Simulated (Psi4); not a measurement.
**GeClF (SMILES [F][Ge][Cl]) at B3LYP/6-31G(d) (Cartesian functions)**

Aim: the vertical ionisation energy of GeClF at B3LYP/6-31G* (Cartesian functions), from 2 runs. 

The results are computed with Psi4 1.11.

### 1 The molecule

GeClF: 3 atoms, total charge 0, spin state singlet. As SMILES, `[F][Ge][Cl]`. Geometry: relaxed at PBE0-D4/def2-TZVP.

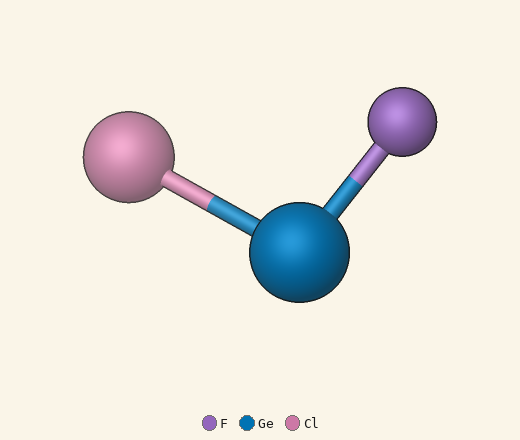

The structure, seen from a chosen angle (fluorine purple, germanium blue, chlorine pink).

### 2 A single-point energy at B3LYP/6-31G(d) (Cartesian functions)

File input.in:

```
memory 2200 mb

molecule {
  0 1
  F      0.110400     1.418700     0.206200
  Ge    -0.762800     0.035600    -0.410300
  Cl     0.641600    -1.519100     0.191000
  units angstrom
  symmetry c1
}

set globals {
  basis                6-31G*
  puream               false
  e_convergence        1e-09
  d_convergence        1e-08
  scf_type             pk
  dft_radial_points    99
  dft_spherical_points 590
}

energy_value, wavefunction = energy('b3lyp', return_wfn=True)
oeprop(wavefunction, 'LOWDIN_CHARGES', 'MULLIKEN_CHARGES', 'DIPOLE')
```

Run with:

```console
$ psi4 -i input.in -o input.out -n 1
```

input.out:

```text
Psi4 1.11 release

   => Loading Basis Set <=

    Name: 6-31G*
    Role: ORBITAL
    Keyword: BASIS

         ---------------------------------------------------------
                                   SCF
                              RKS Reference
                        1 Threads,   2098 MiB Core
         ---------------------------------------------------------

  ==> Geometry <==

    Molecular point group: c1
    Full point group: Cs

    Geometry (in Angstrom), charge = 0, multiplicity = 1:

       Center              X                  Y                   Z               Mass
    ------------   -----------------  -----------------  -----------------  -----------------
         F            0.487872817879     1.609328188104     0.000000000000    18.998403162730
         GE          -0.573631200357     0.220542632566    -0.000000000000    73.921177761000
         CL           0.947548658401    -1.340548324844     0.000000000000    34.968852682000

  Running in c1 symmetry.

  Rotational constants: A =      0.41908  B =      0.12426  C =      0.09584 [cm^-1]
  Rotational constants: A =  12563.66539  B =   3725.36707  C =   2873.36067 [MHz]
  Nuclear repulsion =  246.377351934708940

  Charge       = 0
  Multiplicity = 1
  Electrons    = 58
  Nalpha       = 29
  Nbeta        = 29

  ==> Algorithm <==

  SCF Algorithm Type is PK.
  DIIS enabled.
  MOM disabled.
  Fractional occupation disabled.
  Guess Type is SAD.
  Energy threshold   = 1.00e-09
  Density threshold  = 1.00e-08
  Integral threshold = 1.00e-12

  ==> Primary Basis <==

  Basis Set: 6-31G*
    Blend: 6-31G*
    Number of shells: 26
    Number of basis functions: 69
    Number of Cartesian functions: 69
    Spherical Harmonics?: false
    Max angular momentum: 2

  ==> DFT Potential <==

   => LibXC <=

    Version 7.1.2

   => Composite Functional: B3LYP <=

    B3LYP Hyb-GGA Exchange-Correlation Functional

    Deriv               =              1
    GGA                 =           TRUE
    Meta                =          FALSE

    Exchange Hybrid     =           TRUE
    MP2 Hybrid          =          FALSE

   => Exchange Functionals <=

    0.0800   Slater exchange
    0.7200         Becke 88

   => Exact (HF) Exchange <=

    0.2000               HF

   => Correlation Functionals <=

    0.1900   Vosko, Wilk & Nusair (VWN5_RPA)
    0.8100   Lee, Yang & Parr

   => LibXC Density Thresholds  <==

    XC_HYB_GGA_XC_B3LYP:  1.00E-15

   => Molecular Quadrature <=

    Radial Scheme          =       TREUTLER
    Pruning Scheme         =           NONE
    Nuclear Scheme         =       TREUTLER

    Blocking Scheme        =         OCTREE
    BS radius alpha        =              1
    Pruning alpha          =              1
    Radial Points          =             99
    Spherical Points       =            590
    Total Points           =         166206
    Total Blocks           =           1315
    Max Points             =            256
    Max Functions          =             67
    Weights Tolerance      =       1.00E-15

  ==> Integral Setup <==

  Using in-core PK algorithm.
   Calculation information:
      Number of atoms:                   3
      Number of AO shells:              26
      Number of primitives:             85
      Number of atomic orbitals:        69
      Number of basis functions:        69

      Integral cutoff                 1.00e-12
      Number of threads:                 1

  Performing in-core PK
  Using 5834640 doubles for integral storage.
  We computed 53744 shell quartets total.
  Whereas there are 61776 unique shell quartets.

  ==> DiskJK: Disk-Based J/K Matrices <==

    J tasked:                  Yes
    K tasked:                  Yes
    wK tasked:                  No
    Memory [MiB]:             1325
    Schwarz Cutoff:          1E-12

  Cached 100.0% of DFT collocation blocks in 0.242 [GiB].

  Minimum eigenvalue in the overlap matrix is 6.0931026822E-04.
  Reciprocal condition number of the overlap matrix is 1.1012709415E-04.
    Using symmetric orthogonalization.

  ==> Pre-Iterations <==

  SCF Guess: Superposition of Atomic Densities via on-the-fly atomic UHF (no occupation information).

   -------------------------
    Irrep   Nso     Nmo
   -------------------------
     A         69      69
   -------------------------
    Total      69      69
   -------------------------

  ==> Iterations <==

                        Total Energy        Delta E     RMS |[F,P]|

   @RKS iter SAD: -2633.24255657016420   -2.63324e+03   0.00000e+00
   @RKS iter   1: -2635.51338861846125   -2.27083e+00   4.16071e-02 DIIS/ADIIS
   @RKS iter   2: -2633.55356897294223    1.95982e+00   7.01633e-02 DIIS/ADIIS
   @RKS iter   3: -2636.85834615191970   -3.30478e+00   6.51934e-03 DIIS/ADIIS
   @RKS iter   4: -2636.88371437697788   -2.53682e-02   1.58779e-03 DIIS/ADIIS
   @RKS iter   5: -2636.88748807597494   -3.77370e-03   4.05193e-04 DIIS/ADIIS
   @RKS iter   6: -2636.88772244068969   -2.34365e-04   4.82334e-05 DIIS
   @RKS iter   7: -2636.88772842506205   -5.98437e-06   1.52995e-05 DIIS
   @RKS iter   8: -2636.88772916867356   -7.43612e-07   2.41385e-06 DIIS
   @RKS iter   9: -2636.88772918567656   -1.70030e-08   4.49262e-07 DIIS
   @RKS iter  10: -2636.88772918623181   -5.55247e-10   7.62421e-08 DIIS
   @RKS iter  11: -2636.88772918624545   -1.36424e-11   1.79230e-08 DIIS
   @RKS iter  12: -2636.88772918624727   -1.81899e-12   2.82170e-09 DIIS
  Energy and wave function converged.

  ==> Post-Iterations <==

   Electrons on quadrature grid:
      Ntotal   =   57.9999995922 ; deviation = -4.078e-07

    Orbital Energies [Eh]
    ---------------------

    Doubly Occupied:

       1A   -398.814466     2A   -101.538608     3A    -49.868999
       4A    -44.394863     5A    -44.393284     6A    -44.392343
       7A    -24.683971     8A     -9.457195     9A     -7.217268
      10A     -7.213811    11A     -7.212122    12A     -6.293732
      13A     -4.467163    14A     -4.463170    15A     -4.459712
      16A     -1.276997    17A     -1.268219    18A     -1.267886
      19A     -1.265013    20A     -1.261659    21A     -1.143190
      22A     -0.819579    23A     -0.540721    24A     -0.426473
      25A     -0.413772    26A     -0.407889    27A     -0.337007
      28A     -0.328913    29A     -0.299945

    Virtual:

      30A     -0.109450    31A     -0.013910    32A      0.007041
      33A      0.090351    34A      0.164863    35A      0.167485
      36A      0.223474    37A      0.371196    38A      0.395073
      39A      0.435681    40A      0.460745    41A      0.491661
      42A      0.496122    43A      0.538360    44A      0.554570
      45A      0.692011    46A      0.870865    47A      0.873129
      48A      0.937659    49A      0.939832    50A      1.034587
      51A      1.241732    52A      1.246122    53A      1.274826
      54A      1.301217    55A      1.646475    56A      1.848658
      57A      1.853615    58A      1.944557    59A      1.966134
      60A      2.320155    61A      3.265270    62A      3.268601
      63A      3.312173    64A      3.334279    65A      3.473556
      66A      3.888352    67A      4.090797    68A      4.253801
      69A     86.649705

    Final Occupation by Irrep:
              A
    DOCC [    29 ]
    NA   [    29 ]
    NB   [    29 ]

  @RKS Final Energy: -2636.88772918624727

   => Energetics <=

    Nuclear Repulsion Energy =            246.3773519347089405
    One-Electron Energy =               -4159.7653491564187789
    Two-Electron Energy =                1371.3116488754737929
    DFT Exchange-Correlation Energy =     -94.8113808400109690
    Empirical Dispersion Energy =           0.0000000000000000
    VV10 Nonlocal Energy =                  0.0000000000000000
    Total Energy =                      -2636.8877291862468155

Computation Completed

Properties will be evaluated at   0.000000,   0.000000,   0.000000 [a0]

Properties computed using the SCF density matrix

 Multipole Moments:

 ------------------------------------------------------------------------------------
     Multipole            Electronic (a.u.)      Nuclear  (a.u.)        Total (a.u.)
 ------------------------------------------------------------------------------------

 L = 1.  Multiply by 2.5417464519 to convert [e a0] to [Debye]
 Dipole X            :         -4.9244397            4.0496531           -0.8747866
 Dipole Y            :          2.4008758           -2.3583850            0.0424908
 Dipole Z            :          0.0000000            0.0000000            0.0000000
 Magnitude           :                                                    0.8758180

 ------------------------------------------------------------------------------------

	total time  =          6 seconds =       0.10 minutes

Properties will be evaluated at   0.000000,   0.000000,   0.000000 [a0]
OEProp: No title given, name of density matrix used for the following properties is 'SCF density'

 Multipole Moments:

 ------------------------------------------------------------------------------------
     Multipole            Electronic (a.u.)      Nuclear  (a.u.)        Total (a.u.)
 ------------------------------------------------------------------------------------

 L = 1.  Multiply by 2.5417464519 to convert [e a0] to [Debye]
 Dipole X            :         -4.9244397            4.0496531           -0.8747866
 Dipole Y            :          2.4008758           -2.3583850            0.0424908
 Dipole Z            :          0.0000000            0.0000000            0.0000000
 Magnitude           :                                                    0.8758180

 ------------------------------------------------------------------------------------
  Mulliken Charges: (a.u.)
   Center  Symbol    Alpha    Beta     Spin     Total
       1     F     4.68670  4.68670  0.00000 -0.37340
       2    GE    15.70915 15.70915  0.00000  0.58169
       3    CL     8.60414  8.60414  0.00000 -0.20829

   Total alpha = 29.00000, Total beta = 29.00000, Total charge = -0.00000

  Lowdin Charges: (a.u.)
   Center  Symbol    Alpha    Beta     Spin     Total
       1     F     4.66552  4.66552  0.00000 -0.33104
       2    GE    15.75637 15.75637  0.00000  0.48726
       3    CL     8.57811  8.57811  0.00000 -0.15621

  Total alpha = 29.00000, Total beta = 29.00000, Total charge = -0.00000

    Psi4 run time: 0:00:06.23
```

Run time: 7.8 s. Hardware: 1 thread of Intel Xeon Platinum 8259CL at 2.50GHz (Skylake/Cascade Lake), shared host; peak memory 0.52 GiB.

(Continued in part 2 of 2.)
